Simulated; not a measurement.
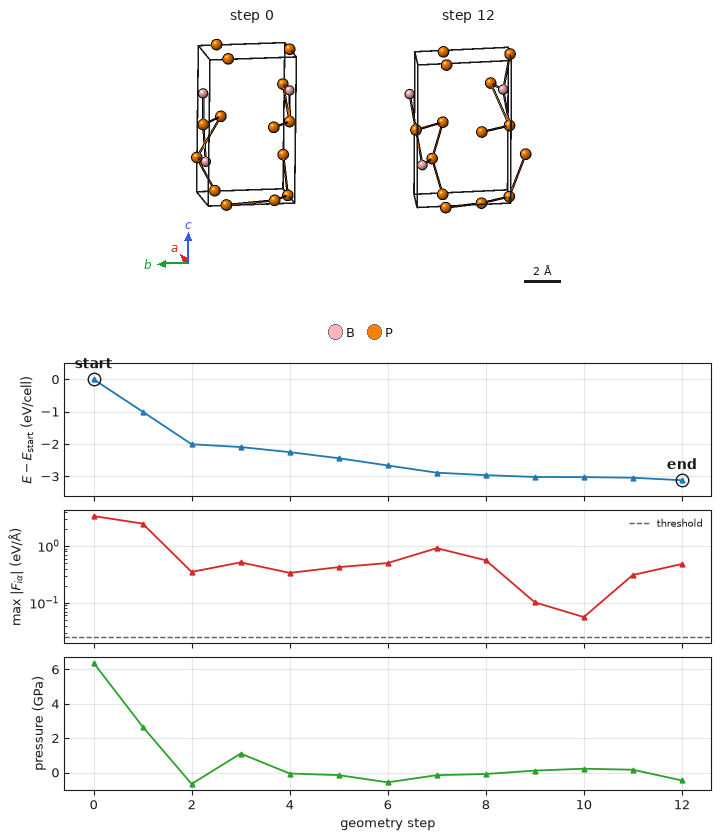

First and last geometry of a relaxation of crystalline BP4 (a generated structure, set up in P1) (coarse preliminary run), with the history of the run. Style: ball-and-stick. Shown: the cell of the calculation, from a free direction.

Level of theory: DFT PBE, scalar-relativistic, plane waves, PAW. Settings: plane-wave cutoff 420 eV; k-point mesh 6 × 4 × 4; occupations gaussian; smearing width 0.2 eV; no spin polarisation; cell and atoms relaxed; force threshold 0.025 eV/Å; at most 60 steps.

Question: Read the history and describe the run.

Answer: The run was cut off at its time limit before the relaxation converged, so the last structure is only a point on the way. Over 12 geometry steps the energy falls by 3.118 eV per cell of the calculation. Largest force component: 3.4 eV/Å at the start, 0.48 eV/Å at the end. Pressure: 6.38 GPa at the start and −0.46 GPa at the end. A P atom moves most relative to the cell: 1.08 Å roughly along −b. Largest moves by element: P 1.08 Å, B 0.49 Å. The volume changes by −4.5 %, with a 4.176 → 3.791 Å (−9.2 %), b 4.998 → 5.517 Å (+10.4 %), c 8.515 → 8.302 Å (−2.5 %), α 90.7° → 90.0°, β 90.5° → 90.2°, γ 90.4° → 102.1°. Among the contacts that change: P–P 2.182 → 3.391 Å, P–P 2.201 → 3.306 Å, P–P 2.243 → 3.334 Å, P–P 2.580 → 3.294 Å. Among the angles between lasting bonds that change: P–P–P 128.2° → 158.4°, P–P–P 124.9° → 97.1°, P–P–P 57.3° → 83.8°. The space group stays P1 (No. 1). The run took 7.7 min on 1 thread of Arm Neoverse V2, on a shared host, peak memory 0.51 GiB.
